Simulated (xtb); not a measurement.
# Molecular dynamics, with input and output: C$_{2}$H$_{7}$BSi

System: C$_{2}$H$_{7}$BSi, SMILES B[SiH2]C=C.
Method: GFN2-xTB (xtb 6.7.1).

The geometry was optimised with GFN2-xTB.

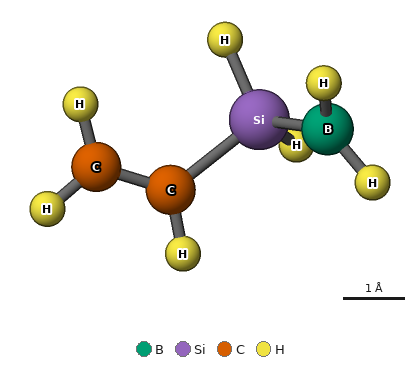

Figure 1. The starting structure (ball-and-stick view, seen at a tilt). Bond lengths as drawn: B–H 1.17 Å, B–Si 1.96 Å, C–C 1.32 Å, C–H 1.08 Å, C–Si 1.90 Å and H–Si 1.47 to 1.48 Å.

Input (struc.xyz)
```
11

B     -1.18564300     1.66266700     0.59347300
Si    -0.49723600    -0.14500400     0.88567900
C      0.22382800    -0.75551200    -0.75917100
C      1.51273100    -0.88395600    -1.02486800
H     -2.22653600     1.84668400     0.09058800
H     -0.56483400     2.61455500     0.87255900
H      0.57629900    -0.29597900     1.88565900
H     -1.50024800    -1.16184400     1.26503500
H     -0.48775600    -0.99814900    -1.54080500
H      1.88334700    -1.22699300    -1.98032200
H      2.26605800    -0.65647800    -0.28782800
```

File xtb.inp
```
$md
   temp=500
   time=0.2
   step=0.25
   dump=20
   hmass=1
   shake=0
   nvt=false
$end
```

Machine: 1 thread of Intel Xeon @ 2.70GHz, 189 GiB of memory available, shared host.

Run as:
```bash
xtb struc.xyz --md --chrg 0 -I xtb.inp --gfn 2 > struc.out 2> xtb.err
```

The program's output
```
* xtb version 6.7.1
   ID    Z sym.   atoms
    1    5 B      1
    2   14 Si     2
    3    6 C      3, 4
    4    1 H      5-11

           -------------------------------------------------
          |                Calculation Setup                |
           -------------------------------------------------

          program call               : xtb struc.xyz --md --chrg 0 -I xtb.inp --gfn 2
          coordinate file            : struc.xyz
          omp threads                :                     1

           -------------------------------------------------
          |                 G F N 2 - x T B                 |
           -------------------------------------------------

      * Hamiltonian:
        H0-scaling (s, p, d)           1.850000    2.230000    2.230000
        zeta-weighting                 0.500000
      * Dispersion:
        s8                             2.700000
        a1                             0.520000
        a2                             5.000000
        s9                             5.000000
      * Repulsion:
        kExp                           1.500000    1.000000
        rExp                           1.000000
      * Coulomb:
        alpha                          2.000000
        third order                    shell-resolved
        anisotropic                    true
        a3                             3.000000
        a5                             4.000000
        cn-shift                       1.200000
        cn-exp                         4.000000
        max-rad                        5.000000

          ...................................................
          :                      SETUP                      :
          :.................................................:
          :  # basis functions                  29          :
          :  # atomic orbitals                  28          :
          :  # shells                           16          :
          :  # electrons                        22          :
          :  max. iterations                   250          :
          :  Hamiltonian                  GFN2-xTB          :
          :  restarted?                      false          :
          :  GBSA solvation                  false          :
          :  PC potential                    false          :
          :  electronic temp.          300.0000000     K    :
          :  accuracy                    1.0000000          :
          :  -> integral cutoff          0.2500000E+02      :
          :  -> integral neglect         0.1000000E-07      :
          :  -> SCF convergence          0.1000000E-05 Eh   :
          :  -> wf. convergence          0.1000000E-03 e    :
          :  Broyden damping             0.4000000          :
          :  net charge                          0          :
          :  unpaired electrons                  0          :
          ...................................................

 iter      E             dE          RMSdq      gap      omega  full diag
   1    -10.7286444 -0.107286E+02  0.919E+00    3.19       0.0  T
   2    -10.8816697 -0.153025E+00  0.616E+00    1.52       1.0  T
   3    -10.8850495 -0.337979E-02  0.326E+00    2.59       1.0  T
   4    -10.8871088 -0.205927E-02  0.177E+00    2.11       1.0  T
   5    -10.8987477 -0.116389E-01  0.581E-01    2.35       1.0  T
   6    -10.8995574 -0.809697E-03  0.296E-01    2.38       1.0  T
   7    -10.8998726 -0.315236E-03  0.216E-01    2.35       1.0  T
   8    -10.8999573 -0.846721E-04  0.944E-02    2.36       1.0  T
   9    -10.8999667 -0.944963E-05  0.326E-02    2.38       1.0  T
  10    -10.8999702 -0.352471E-05  0.116E-02    2.38       2.6  T
  11    -10.8999706 -0.353518E-06  0.293E-03    2.38      10.3  T
  12    -10.8999706 -0.486090E-07  0.537E-04    2.38      56.1  T
  13    -10.8999706  0.674518E-10  0.395E-04    2.38      76.3  T

   *** convergence criteria satisfied after 13 iterations ***

         #    Occupation            Energy/Eh            Energy/eV
      -------------------------------------------------------------
         1        2.0000           -0.7076969             -19.2574
       ...           ...                  ...                  ...
         5        2.0000           -0.4859183             -13.2225
         6        2.0000           -0.4496875             -12.2366
         7        2.0000           -0.4435560             -12.0698
         8        2.0000           -0.4142459             -11.2722
         9        2.0000           -0.4083576             -11.1120
        10        2.0000           -0.3918432             -10.6626
        11        2.0000           -0.3729009             -10.1472 (HOMO)
        12                         -0.2855343              -7.7698 (LUMO)
        13                         -0.2137528              -5.8165
        14                         -0.1595994              -4.3429
        15                         -0.1507140              -4.1011
        16                         -0.1224693              -3.3326
       ...                                ...                  ...
        28                          0.7195777              19.5807
      -------------------------------------------------------------
                  HL-Gap            0.0873667 Eh            2.3774 eV
             Fermi-level           -0.3292176 Eh           -8.9585 eV

 SCC (total)                   0 d,  0 h,  0 min,  0.005 sec
 SCC setup                      ...        0 min,  0.000 sec (  1.441%)
 Dispersion                     ...        0 min,  0.000 sec (  0.851%)
 classical contributions        ...        0 min,  0.000 sec (  0.280%)
 integral evaluation            ...        0 min,  0.001 sec ( 14.190%)
 iterations                     ...        0 min,  0.003 sec ( 52.172%)
 molecular gradient             ...        0 min,  0.002 sec ( 28.992%)
 printout                       ...        0 min,  0.000 sec (  1.934%)

         :::::::::::::::::::::::::::::::::::::::::::::::::::::
         ::                     SUMMARY                     ::
         :::::::::::::::::::::::::::::::::::::::::::::::::::::
         :: total energy             -10.733294336482 Eh    ::
         :: gradient norm              0.000065763417 Eh/a0 ::
         :: HOMO-LUMO gap              2.377368720067 eV    ::
         ::.................................................::
         :: SCC energy               -10.899962846340 Eh    ::
         :: -> isotropic ES            0.025694212745 Eh    ::
         :: -> anisotropic ES          0.005005123390 Eh    ::
         :: -> anisotropic XC          0.006176968907 Eh    ::
         :: -> dispersion             -0.005889801883 Eh    ::
         :: repulsion energy           0.166668509858 Eh    ::
         :: add. restraining           0.000000000000 Eh    ::
         :: total charge              -0.000000000000 e     ::
         :::::::::::::::::::::::::::::::::::::::::::::::::::::

           -------------------------------------------------
          |                Property Printout                |
           -------------------------------------------------

    * Orbital Energies and Occupations

         #    Occupation            Energy/Eh            Energy/eV
      -------------------------------------------------------------
         1        2.0000           -0.7076969             -19.2574
         2        2.0000           -0.5943809             -16.1739
         3        2.0000           -0.5311818             -14.4542
         4        2.0000           -0.4976695             -13.5423
         5        2.0000           -0.4859183             -13.2225
         6        2.0000           -0.4496875             -12.2366
         7        2.0000           -0.4435560             -12.0698
         8        2.0000           -0.4142459             -11.2722
         9        2.0000           -0.4083576             -11.1120
        10        2.0000           -0.3918432             -10.6626
        11        2.0000           -0.3729009             -10.1472 (HOMO)
        12                         -0.2855343              -7.7698 (LUMO)
        13                         -0.2137528              -5.8165
        14                         -0.1595994              -4.3429
        15                         -0.1507140              -4.1011
        16                         -0.1224693              -3.3326
        17                         -0.0519119              -1.4126
        18                          0.0076650               0.2086
        19                          0.1538108               4.1854
        20                          0.1820508               4.9539
        21                          0.2790157               7.5924
        22                          0.3532246               9.6117
       ...                                ...                  ...
        28                          0.7195777              19.5807
      -------------------------------------------------------------
                  HL-Gap            0.0873667 Eh            2.3774 eV
             Fermi-level           -0.3292176 Eh           -8.9585 eV

     #   Z          covCN         q      C6AA      α(0)
     1   5 B        2.817     0.176    18.610     7.207
     2  14 Si       3.657     0.385   100.340    19.201
     3   6 C        2.781    -0.137    31.496     9.192
     4   6 C        2.846    -0.081    30.012     8.978
     5   1 H        0.939    -0.094     5.335     3.611
     6   1 H        0.939    -0.094     5.350     3.616
     7   1 H        0.915    -0.115     6.108     3.866
     8   1 H        0.914    -0.113     6.062     3.851
     9   1 H        0.925     0.018     2.762     2.599
    10   1 H        0.926     0.028     2.614     2.528
    11   1 H        0.926     0.027     2.636     2.539

 Mol. C6AA /au·bohr⁶  :       1578.087627
 Mol. C8AA /au·bohr⁸  :      48767.700432
 Mol. α(0) /au        :         67.189733

Wiberg/Mayer (AO) data.
largest (>0.10) Wiberg bond orders for each atom

 ---------------------------------------------------------------------------
     #   Z sym  total        # sym  WBO       # sym  WBO       # sym  WBO
 ---------------------------------------------------------------------------
     1   5 B    3.057 --     6 H    0.993     5 H    0.993     2 Si   0.913
     2  14 Si   3.620 --     1 B    0.913     7 H    0.894     3 C    0.888
                             8 H    0.888
     3   6 C    3.964 --     4 C    1.997     9 H    0.975     2 Si   0.888
     4   6 C    3.993 --     3 C    1.997    11 H    0.980    10 H    0.972
     5   1 H    0.991 --     1 B    0.993
     6   1 H    0.991 --     1 B    0.993
     7   1 H    0.987 --     2 Si   0.894
     8   1 H    0.987 --     2 Si   0.888
     9   1 H    1.000 --     3 C    0.975
    10   1 H    0.999 --     4 C    0.972
    11   1 H    0.999 --     4 C    0.980
 ---------------------------------------------------------------------------

Topologies differ in total number of bonds
Writing topology from bond orders to xtbtopo.mol

molecular dipole:
                 x           y           z       tot (Debye)
 q only:       -0.158       0.169       0.172
   full:       -0.134       0.389      -0.123       1.091
molecular quadrupole (traceless):
                xx          xy          yy          xz          yz          zz
 q only:        0.381       0.329      -1.243      -0.521       0.397       0.862
  q+dip:        1.919      -0.017      -1.945       0.441       1.758       0.026
   full:        0.729      -0.284      -2.081      -1.010       1.697       1.352

           -------------------------------------------------
          | TOTAL ENERGY              -10.733294336482 Eh   |
          | GRADIENT NORM               0.000065763417 Eh/α |
          | HOMO-LUMO GAP               2.377368720067 eV   |
           -------------------------------------------------
           -------------------------------------------------
          |               Molecular Dynamics                |
           -------------------------------------------------
 trajectories on xtb.trj or xtb.trj.<n>

 MD time /ps        :    0.20
 dt /fs             :    0.25
 SCC accuracy       :    2.00
 temperature /K     :  500.00
 max steps          :   800
 block length (av.) :  5000
 dumpstep(trj) /fs  :   20.00    80
 dumpstep(coords)/fs: 1000.00  4000
 H atoms mass (amu) :     1
 # deg. of freedom  :    33
 SHAKE off
         time (ps)    <Epot>      Ekin   <T>   T     Etot       error
      0    0.00      0.00000   0.1520    0.    0.   -10.58129    0.0000
    200    0.05    -10.61541   0.0807 1393. 1545.   -10.59344   -0.0018
    400    0.10    -10.64217   0.0867 1402. 1659.   -10.59650    0.0012
    600    0.15    -10.65157   0.0756 1413. 1448.   -10.59430   -0.0010
 average properties
 Epot               :  -10.655262512297661
 Epot (accurate SCC):  -10.668129158939186
 Ekin               :   7.3115895905939851E-002
 Etot               :  -10.582146616391720
 T                  :   1399.2845821384012
 normal exit of md()

------------------------------------------------------------------------
------------------------------------------------------------------------
 total:
 *  cpu-time:     0 d,  0 h,  0 min,  3.498 sec
 * ratio c/w:     0.999 speedup
 SCF:
 *  cpu-time:     0 d,  0 h,  0 min,  0.005 sec
 * ratio c/w:     0.989 speedup
 MD:
 *  cpu-time:     0 d,  0 h,  0 min,  3.482 sec
 * ratio c/w:     0.999 speedup
```

Trajectory as extended XYZ (Å, eV, eV/Å), 10 frames, from step=0 to step=9
```
11
Properties=species:S:1:pos:R:3 step=0 time_fs=0.0 energy=-292.06782
B    -1.1856    1.6627    0.5935
Si   -0.4972   -0.1450    0.8857
C     0.2238   -0.7555   -0.7592
C     1.5127   -0.8840   -1.0249
H    -2.2265    1.8467    0.0906
H    -0.5648    2.6146    0.8726
H     0.5763   -0.2960    1.8857
H    -1.5003   -1.1618    1.2650
H    -0.4878   -0.9981   -1.5408
H     1.8834   -1.2270   -1.9803
H     2.2661   -0.6565   -0.2878
11
Properties=species:S:1:pos:R:3 step=1 time_fs=20.0 energy=-289.92848
B    -1.2395    1.7129    0.6283
Si   -0.5643   -0.1462    0.8929
C     0.2928   -0.7323   -0.6948
C     1.5448   -0.9116   -1.1456
H    -1.3221    2.1828   -0.5034
H    -0.8738    2.4007    1.8195
H     0.7065    0.0473    1.6113
H    -1.3649   -1.3632    1.3572
H    -0.4672   -1.6325   -1.2507
H     1.8603   -1.4678   -1.9353
H     2.6133   -0.5992   -0.7739
11
Properties=species:S:1:pos:R:3 step=2 time_fs=40.0 energy=-290.22351
B    -1.1810    1.7118    0.7340
Si   -0.5246   -0.0940    0.8579
C     0.2599   -0.9923   -0.6595
C     1.5182   -0.8868   -1.1780
H    -0.6511    2.3592   -0.0385
H    -2.0651    1.9477    1.1963
H     0.5147    0.5055    1.9195
H    -1.6234   -1.1661    1.3620
H    -0.4271   -1.2873   -1.3279
H     1.9808   -1.3199   -2.0939
H     2.3900   -0.0996   -0.8880
11
Properties=species:S:1:pos:R:3 step=3 time_fs=60.0 energy=-290.58483
B    -1.2019    1.7405    0.6606
Si   -0.4172   -0.0757    0.7994
C     0.1964   -1.0847   -0.6143
C     1.4069   -0.7725   -1.1141
H    -0.7781    2.7569    1.2497
H    -2.5799    2.1097    0.5658
H     0.6958   -0.4735    1.7118
H    -1.5043   -1.0507    1.3080
H    -0.3729   -1.9326   -0.9687
H     1.7639   -1.2557   -2.1226
H     2.2020   -0.3013   -0.4895
11
Properties=species:S:1:pos:R:3 step=4 time_fs=80.0 energy=-290.22223
B    -1.1855    1.6990    0.7210
Si   -0.4012   -0.0683    0.8586
C     0.1614   -1.0952   -0.6969
C     1.3964   -0.7861   -1.1230
H    -1.3503    2.5123    1.5120
H    -1.3768    1.9221   -0.4259
H     0.7016    0.1201    1.6183
H    -1.6729   -0.6852    1.2643
H    -0.4662   -2.1379   -1.1878
H     1.8788   -1.4806   -1.8126
H     1.6328    0.1297   -0.9294
11
Properties=species:S:1:pos:R:3 step=5 time_fs=100.0 energy=-290.70439
B    -1.1495    1.7875    0.5431
Si   -0.4490   -0.1073    0.9044
C     0.2229   -1.0150   -0.5593
C     1.3392   -0.8030   -1.2744
H    -2.2107    1.6172    1.0427
H    -0.3117    2.6751    0.1816
H     0.6168   -0.0054    1.8383
H    -0.9309   -1.2478    1.5739
H    -0.4062   -1.8910   -0.9445
H     1.5754   -1.4644   -2.0183
H     1.9173    0.0753   -0.8307
11
Properties=species:S:1:pos:R:3 step=6 time_fs=120.0 energy=-290.71200
B    -1.2162    1.6730    0.5121
Si   -0.4342   -0.1131    0.9998
C     0.2859   -1.0155   -0.5411
C     1.3084   -0.7826   -1.3973
H    -1.7201    2.1165   -0.4454
H    -0.5486    2.5278    1.1080
H     0.8345    0.2707    1.7959
H    -1.6246   -0.8433    1.5079
H    -0.4032   -1.7388   -0.8743
H     1.2675   -1.2562   -2.3283
H     2.3613   -0.1542   -1.0082
11
Properties=species:S:1:pos:R:3 step=7 time_fs=140.0 energy=-290.18406
B    -1.0857    1.5976    0.4990
Si   -0.3915   -0.0565    1.0213
C     0.2059   -1.0071   -0.5756
C     1.2822   -0.7685   -1.3832
H    -1.1435    1.8967   -0.6726
H    -2.0000    2.3327    0.8008
H     0.6617   -0.4405    2.2465
H    -1.4035   -1.0281    1.8358
H    -0.7611   -1.6821   -1.1161
H     1.5784   -1.3529   -2.2739
H     1.9016    0.1516   -1.2846
11
Properties=species:S:1:pos:R:3 step=8 time_fs=160.0 energy=-290.01684
B    -1.1007    1.6553    0.3265
Si   -0.3067   -0.1385    1.0345
C     0.0186   -0.9168   -0.5698
C     1.1780   -0.7056   -1.2666
H    -0.3001    2.5219    0.1454
H    -2.2825    1.5669    0.3970
H     1.1993   -0.0392    1.7520
H    -1.5896   -1.0542    1.2166
H    -0.3093   -1.9405   -0.7304
H     1.5675   -1.2767   -2.1803
H     1.8297   -0.0623   -1.0398
11
Properties=species:S:1:pos:R:3 step=9 time_fs=180.0 energy=-290.28908
B    -1.0290    1.5765    0.3522
Si   -0.3480   -0.0884    1.0218
C     0.0346   -1.1119   -0.6016
C     1.1435   -0.6538   -1.2839
H    -0.7619    2.5142    1.1885
H    -1.3899    1.3907   -0.8101
H     1.0053   -0.0384    1.8684
H    -0.7837   -0.6972    2.2976
H    -0.6676   -1.5547   -1.1666
H     1.5135   -0.9700   -2.3178
H     1.8064    0.2372   -0.8305
```

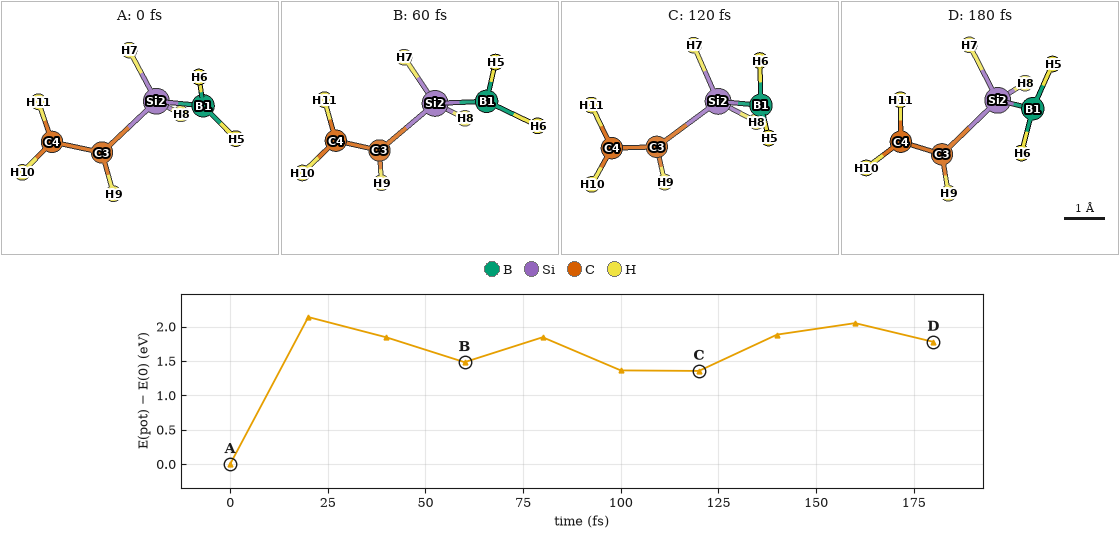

Figure 2. Frames of the molecular dynamics (ball-and-stick, seen at a tilt) above the curves, on which the letters mark them. The trajectory kept here has 10 frames over 180 fs. The potential energy ends 1.779 eV above its first value. After an unweighted best fit of the last frame on the first, the root-mean-square displacement is 0.92 Å, and H5 has moved furthest (1.95 Å).

Summary

```csv
quantity,value
outcome,finished
trajectory,"10 frames kept, 180 fs"
electrons treated,22
potential energy (first step),−10.733294 hartree
dispersion energy (first step),−0.005890 hartree
basis functions (first step),29
wall time,3.6 s
peak memory,0.071 GiB
```

Notes

Settings chosen away from the usual ones: method = gfn2-xtb; task = md; geo = {"prev": "A"}; x = {"md_temperature": 500, "md_time": 0.2, "time_step": 0.25, "md_dump": 20, "hydrogen_mass": 1, "shake": 0, "nvt": "false"}. So short a trajectory is not equilibrated.
